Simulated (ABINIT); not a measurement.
**Positron calculation, with input and output: Rh₂H (part 1 of 2)**

- system: Rh₂H (P4/mmm, 3 atoms in the cell)
- method: Kohn-Sham DFT of a periodic cell, PBE, JTH PAW PBE v2.0, no spin polarisation (ABINIT 10.8.3)

The structure was made by swapping elements on the sites of another compound; it need not be a known phase.

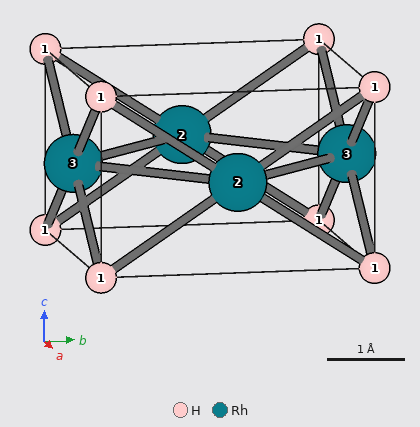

The structure as given in the input (ball-and-stick view of the cell of the calculation, seen slightly off an axis; atoms are numbered from 1 in the order of the input). An atom can appear more than once, as a periodic image.

### Input file
```
# Datasets
ndtset 2

# Pseudopotentials
pp_dirpath "./"
pseudos "H.GGA_PBE-JTH.xml, Rh.GGA_PBE-JTH.xml"

# Structure
structure "poscar:POSCAR"
natom 3

# Plane-wave basis
ecut 517.016339 eV
pawecutdg 38.0

# Exchange and correlation
ixc 11

# SCF cycle
nstep 80
diemac 12.0

# Output
iomode 3
prteig 0
prtebands 0
prtwf 0

# Dataset 1: electrons
kptopt1 1
ngkpt1 5 5 8
nshiftk1 1
shiftk1 0.0 0.0 0.0
nband1 22
occopt1 3
tsmear1 0.00183747
tolvrs1 1.0e-10
prtden1 1

# Dataset 2: positron in the electrons' density
positron2 1
ixcpositron2 31
getden2 1
kptopt2 0
nkpt2 1
kpt2 0.0 0.0 0.0
nband2 1
occopt2 2
occ2 1.0
posocc2 1.0
toldfe2 1.0e-7
nline2 10
nnsclo2 2
optforces2 0
optstress2 0
prtden2 0
```

### File POSCAR
```
HRh2
1.0
    3.6495491400      0.0000000000      0.0000000000
    0.0000000000      3.6495491400      0.0000000000
    0.0000000000      0.0000000000      2.4041634200
H Rh
1 2
Direct
    0.0000000000      0.0000000000      0.0000000000  H
    0.0000000000      0.5000000000      0.5000000000  Rh
    0.5000000000      0.0000000000      0.5000000000  Rh
```

Launched with:
```bash
abinit run.abi > log 2>&1
```

### The program's output
```
.Version 10.8.3 of ABINIT
 DATASET    1 : space group P4/m m m (#123); Bravais tP (primitive tetrag.)
================================================================================
 Values of the parameters that define the memory need for DATASET  1.
     intxc =       0    ionmov =       0      iscf =      17    lmnmax =      18
     lnmax =       6     mgfft =      30  mpssoang =       3    mqgrid =    3001
     natom =       3  nloc_mem =       2    nspden =       1   nspinor =       1
    nsppol =       1      nsym =      16    n1xccc =       1    ntypat =       2
    occopt =       3   xclevel =       2
       mpw =         868          nfft =       16200          nkpt =          30
 PAW method is used; the additional fine FFT grid is defined by:
   mgfftf=        40    nfftf =     43200
================================================================================
================================================================================

 DATASET    2 : space group P4/m m m (#123); Bravais tP (primitive tetrag.)
================================================================================
 Values of the parameters that define the memory need for DATASET  2.
     intxc =       0    ionmov =       0      iscf =      17    lmnmax =      18
     lnmax =       6     mgfft =      30  mpssoang =       3    mqgrid =    3001
     natom =       3  nloc_mem =       2    nspden =       1   nspinor =       1
    nsppol =       1      nsym =      16    n1xccc =       1    ntypat =       2
    occopt =       2   xclevel =       2
       mpw =         429          nfft =       16200          nkpt =           1
 PAW method is used; the additional fine FFT grid is defined by:
   mgfftf=        40    nfftf =     43200
================================================================================
================================================================================

--------------------------------------------------------------------------------
------------- Echo of variables that govern the present computation ------------
--------------------------------------------------------------------------------
 -outvars: echo values of preprocessed input variables --------
            acell      1.0000000000E+00  1.0000000000E+00  1.0000000000E+00 Bohr
              amu      1.00794000E+00  1.02905500E+02
           diemac      1.20000000E+01
             ecut      1.90000000E+01 Hartree
           getden1          0
           getden2          1
              ixc          11
      ixcpositron1          1
      ixcpositron2         31
           jdtset        1    2
           kptopt1          1
           kptopt2          0
         kptrlatt        5    0    0      0    5    0      0    0    8
          kptrlen1     3.44832418E+01
          kptrlen2     3.00000000E+01
            natom           3
            nband1         22
            nband2          1
           ndtset           2
            ngfft          30      30      18
          ngfftdg          40      40      27
             nkpt1         30
             nkpt2          1
            nline1          4
            nline2         10
           nnsclo1          0
           nnsclo2          2
            nstep          80
             nsym          16
           ntypat           2
           occopt1          3
           occopt2          2
        optforces1          2
        optforces2          0
        optstress1          1
        optstress2          0
        pawecutdg      3.80000000E+01 Hartree
         positron1          0
         positron2          1
           prtden1          1
           prtden2          0
        prtebands           0
           prteig           0
            prtwf           0
            rprim      6.8966483576E+00  0.0000000000E+00  0.0000000000E+00
                       0.0000000000E+00  6.8966483576E+00  0.0000000000E+00
                       0.0000000000E+00  0.0000000000E+00  4.5432104257E+00
           shiftk1     0.00000000E+00  0.00000000E+00  0.00000000E+00
           shiftk2     5.00000000E-01  5.00000000E-01  5.00000000E-01
          spgroup         123
           toldfe1     0.00000000E+00 Hartree
           toldfe2     1.00000000E-07 Hartree
           tolvrs1     1.00000000E-10
           tolvrs2     0.00000000E+00
           tsmear1     1.83747000E-03 Hartree
           tsmear2     1.00000000E-02 Hartree
            typat      1  2  2
           useylm           1
           xangst      0.0000000000E+00  0.0000000000E+00  0.0000000000E+00
                       0.0000000000E+00  1.8247745700E+00  1.2020817100E+00
                       1.8247745700E+00  0.0000000000E+00  1.2020817100E+00
            xcart      0.0000000000E+00  0.0000000000E+00  0.0000000000E+00
                       0.0000000000E+00  3.4483241788E+00  2.2716052129E+00
                       3.4483241788E+00  0.0000000000E+00  2.2716052129E+00
             xred      0.0000000000E+00  0.0000000000E+00  0.0000000000E+00
                       0.0000000000E+00  5.0000000000E-01  5.0000000000E-01
                       5.0000000000E-01  0.0000000000E+00  5.0000000000E-01
            znucl        1.00000   45.00000

================================================================================

 chkinp: Checking input parameters for consistency, jdtset=   1.

 chkinp: Checking input parameters for consistency, jdtset=   2.

================================================================================
== DATASET  1 ==================================================================

--- !DatasetInfo
iteration_state: {dtset: 1, }
dimensions: {natom: 3, nkpt: 30, mband: 22, nsppol: 1, nspinor: 1, nspden: 1, mpw: 868, }
cutoff_energies: {ecut:  19.0, pawecutdg:  38.0, }
electrons: {nelect:   3.50000000E+01, charge:   0.00000000E+00, occopt:   3.00000000E+00, tsmear:   1.83747000E-03, }
meta: {optdriver: 0, ionmov: 0, optcell: 0, iscf: 17, paral_kgb: 0, }
...

 Exchange-correlation functional for the present dataset will be:
  GGA: Perdew-Burke-Ernzerhof functional - ixc=11
  J.P.Perdew, K.Burke, M.Ernzerhof, PRL 77, 3865 (1996)

 Real(R)+Recip(G) space primitive vectors, cartesian coordinates (Bohr,Bohr^-1):
 R(1)=  6.8966484  0.0000000  0.0000000  G(1)=  0.1449980  0.0000000  0.0000000
 R(2)=  0.0000000  6.8966484  0.0000000  G(2)=  0.0000000  0.1449980  0.0000000
 R(3)=  0.0000000  0.0000000  4.5432104  G(3)=  0.0000000  0.0000000  0.2201087
 Unit cell volume ucvol=  2.1609216E+02 bohr^3
 Angles (23,13,12)=  9.00000000E+01  9.00000000E+01  9.00000000E+01 degrees

 Coarse grid specifications (used for wave-functions):

 getcut: wavevector=  0.0000  0.0000  0.0000  ngfft=  30  30  18
         ecut(hartree)=     19.000   => boxcut(ratio)=   2.01915

 Fine grid specifications (used for densities):

 getcut: wavevector=  0.0000  0.0000  0.0000  ngfft=  40  40  27
         ecut(hartree)=     38.000   => boxcut(ratio)=   2.06231

--- Pseudopotential description ------------------------------------------------
- pspini: atom type   1  psp file is ./H.GGA_PBE-JTH.xml
 Pseudopotential format is: paw10
 basis_size (lnmax)=  3 (lmn_size=  5), orbitals=   0   0   1
 Spheres core radius: rc_sph= 0.99495033
 Shapefunction is SIN type: shapef(r)=[sin(pi*r/rshp)/(pi*r/rshp)]**2
 Radius for shape functions =  0.79672474
 Compensation charge density is not taken into account in XC energy/potential

- pspini: atom type   2  psp file is ./Rh.GGA_PBE-JTH.xml
 Pseudopotential format is: paw10
 basis_size (lnmax)=  6 (lmn_size= 18), orbitals=   0   0   1   1   2   2
 Spheres core radius: rc_sph= 2.21251062
 Shapefunction is SIN type: shapef(r)=[sin(pi*r/rshp)/(pi*r/rshp)]**2
 Radius for shape functions =  2.00372819
 Compensation charge density is not taken into account in XC energy/potential

   1.55178040E+03                                ecore*ucvol(ha*bohr**3)
--------------------------------------------------------------------------------

================================================================================

--- !BeginCycle
iteration_state: {dtset: 1, }
solver: {iscf: 17, nstep: 80, nline: 4, wfoptalg: 10, }
tolerances: {tolvrs: 1.00E-10, }
...

     iter   Etot(hartree)      deltaE(h)  residm     nres2
 ETOT  1  -219.29918380091    -2.193E+02 2.638E+01 2.520E+01
 ETOT  2  -223.37499917555    -4.076E+00 1.558E-01 1.643E+01
 ETOT  3  -223.34629527711     2.870E-02 5.095E-02 2.239E+00
 ETOT  4  -223.34727058436    -9.753E-04 2.009E-02 2.017E+00
 ETOT  5  -223.34712771135     1.429E-04 6.011E-03 7.959E-01
 ETOT  6  -223.34714431677    -1.661E-05 1.632E-03 2.244E-02
 ETOT  7  -223.34713524466     9.072E-06 3.101E-04 4.930E-03
 ETOT  8  -223.34713190042     3.344E-06 1.232E-03 1.706E-04
 ETOT  9  -223.34713181826     8.216E-08 9.153E-05 4.326E-06
 ETOT 10  -223.34713182688    -8.621E-09 5.597E-04 4.455E-07
 ETOT 11  -223.34713182670     1.833E-10 1.159E-04 8.737E-09
 ETOT 12  -223.34713182672    -2.191E-11 2.196E-04 3.997E-10
 ETOT 13  -223.34713182672    -4.547E-13 1.623E-04 4.653E-11

 At SCF step   13       nres2   =  4.65E-11 < tolvrs=  1.00E-10 =>converged.

 Cartesian components of stress tensor (hartree/bohr^3)
  sigma(1 1)= -2.15390237E-04  sigma(3 2)=  0.00000000E+00
  sigma(2 2)= -2.15390237E-04  sigma(3 1)=  0.00000000E+00
  sigma(3 3)= -1.23181510E-03  sigma(2 1)=  0.00000000E+00

--- !ResultsGS
iteration_state: {dtset: 1, }
comment   : Summary of ground state results
lattice_vectors:
- [  6.8966484,   0.0000000,   0.0000000, ]
- [  0.0000000,   6.8966484,   0.0000000, ]
- [  0.0000000,   0.0000000,   4.5432104, ]
lattice_lengths: [   6.89665,    6.89665,    4.54321, ]
lattice_angles: [ 90.000,  90.000,  90.000, ] # degrees, (23, 13, 12)
lattice_volume:   2.1609216E+02
convergence: {deltae: -4.547E-13, res2:  4.653E-11, residm:  1.623E-04, diffor: null, }
etotal    :  -2.23347132E+02
entropy   :   0.00000000E+00
fermie    :   5.19951152E-01
cartesian_stress_tensor: # hartree/bohr^3
- [ -2.15390237E-04,   0.00000000E+00,   0.00000000E+00, ]
- [  0.00000000E+00,  -2.15390237E-04,   0.00000000E+00, ]
- [  0.00000000E+00,   0.00000000E+00,  -1.23181510E-03, ]
pressure_GPa:   1.6305E+01
xred      :
- [  0.0000E+00,   0.0000E+00,   0.0000E+00,  H]
- [  0.0000E+00,   5.0000E-01,   5.0000E-01, Rh]
- [  5.0000E-01,   0.0000E+00,   5.0000E-01, Rh]
cartesian_forces: # hartree/bohr
- [ -0.00000000E+00,  -0.00000000E+00,  -0.00000000E+00, ]
- [ -0.00000000E+00,  -0.00000000E+00,  -0.00000000E+00, ]
- [ -0.00000000E+00,  -0.00000000E+00,  -0.00000000E+00, ]
force_length_stats: {min:   0.00000000E+00, max:   0.00000000E+00, mean:   0.00000000E+00, }
...

 Integrated electronic density in atomic spheres:
 ------------------------------------------------
 Atom  Sphere_radius  Integrated_density
    1        0.99495          0.35928533
    2        2.21251         14.97078513
    3        2.21251         14.97078513

================================================================================

 ----iterations are completed or convergence reached----

 Mean square residual over all n,k,spin=   26.510E-08; max=  16.225E-05
 reduced coordinates (array xred) for    3 atoms
       0.000000000000      0.000000000000      0.000000000000
       0.000000000000      0.500000000000      0.500000000000
       0.500000000000      0.000000000000      0.500000000000
 rms dE/dt=  0.0000E+00; max dE/dt=  0.0000E+00; dE/dt below (all hartree)
    1       0.000000000000      0.000000000000      0.000000000000
    2       0.000000000000      0.000000000000      0.000000000000
    3       0.000000000000      0.000000000000      0.000000000000
```

Run time: the ABINIT run behind this (3 atoms in its input) needed 22 s of wall time on one thread of Arm Neoverse V1. The host was shared, so the time is rough.
